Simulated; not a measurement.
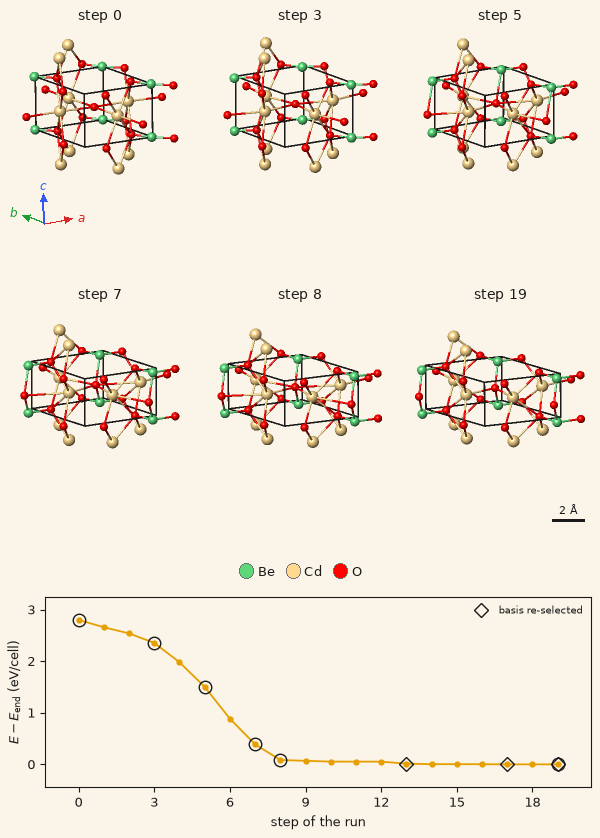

Frames of a relaxation of solid BeCd2O3 (built on the LaAl2Cu3-65 type type), marked on the history of the run. A ball-and-stick model of the cell of the calculation, seen from a free direction.

Case: shaken.

All numbers below come from an electronic-structure code, DFT, PBEsol, plane waves, PAW.

Input
```yaml
crystal:
  lattice:
    - [2.8444847176, -3.8411470169, -0.035851877]
    - [2.8364151205, 3.8351525664, -0.0268076019]
    - [-0.0396424665, 0.0042505505, 3.6257471817]
  atoms:
    - { symbol: Be, position: [-0.0091743651, 0.0069075586, -0.0001717117] }
    - { symbol: Cd, position: [0.4857967797, -0.004405253, 0.5047672468] }
    - { symbol: Cd, position: [0.0042692991, 0.5060491476, 0.5081338367] }
    - { symbol: O, position: [0.824771011, 0.1902883036, 0.0174761715] }
    - { symbol: O, position: [0.1914368905, 0.8250096067, -0.0057444578] }
    - { symbol: O, position: [0.4990441066, 0.4944165177, 0.498708989] }
kpoints:
  mp_grid: { grid: [4, 4, 6] }
hamiltonian:
  xc: pbesol
scf:
  occupations: { method: fermi_dirac, width: 0.05 }
relax:
  f_tol: 0.01
  cell: {}
  max_steps: 120
```

Command:
```bash
dft run input.yaml --threads 2 --pin off --max-ram 2211MiB --backend cpu --events-out ev --progress --plain --runs-dir out
```

What happens along the run?

The energy falls by 2.801 eV per cell of the calculation in 16 accepted moves (19 points after the start). The largest force component goes from 3.9 to 0.0032 eV/Å. The pressure goes from 2.16 to 0.01 GPa. At 3 points the geometry stayed and the basis and grid were re-selected for the new cell (energy shift of 39.6 meV per cell of the calculation at most each time). The largest move relative to the cell is that of Be1, 1.01 Å along [−1 −1 0]. By element the largest moves are Be 1.01 Å, Cd 0.74 Å, O 0.65 Å. The volume changes by −14.0 %, with a 4.780 → 5.128 Å (+7.3 %), b 4.770 → 5.128 Å (+7.5 %), c 3.626 → 2.983 Å (−17.7 %), α 90.6° → 90.0°, β 90.9° → 90.0°, γ 107.0° → 119.9°. Some distances before and after: Be1–O6 3.412 → 1.754 Å, Be1–O6 (another image) 3.349 → 1.754 Å, Cd3–O6 2.399 → 3.055 Å, Cd2–O6 2.410 → 3.055 Å. New near contacts form, among them: Be1–O6 (3.35 → 1.75 Å), Be1–O6 (3.41 → 1.75 Å). Bond angles that change, for instance: O4–Be1–O5 175.4° → 112.0°, O4–Cd3–O5 179.0° → 139.5°, O4–Cd2–O5 176.0° → 139.5°. The space group (tolerance 0.01 Å) goes from P1 (No. 1) to Amm2 (No. 38). Energy changes below include the shifts from bases selected anew. From step 0 to 3: Be1 moves most (0.42 Å), volume −1.1 %, energy −0.446 eV per cell of the calculation. From step 3 to 5: Be1 moves most (0.38 Å), volume −3.8 %, energy −0.853 eV per cell of the calculation. From step 5 to 7: Be1 moves most (0.28 Å), volume −8.6 %, energy −1.115 eV per cell of the calculation. From step 7 to 8: O6 moves most (0.13 Å), volume −1.2 %, energy −0.303 eV per cell of the calculation. From step 8 to 19: Be and Cd atoms move most (0.03 Å), energy −84.4 meV per cell of the calculation.

Cost: the PBEsol relaxation behind this (6 atoms in its input) needed 3.8 min of wall time on 2 threads of Intel Xeon at 2.5 GHz (Skylake/Cascade Lake), with a peak memory of 0.43 GiB. The host was shared, and the program was a development build.
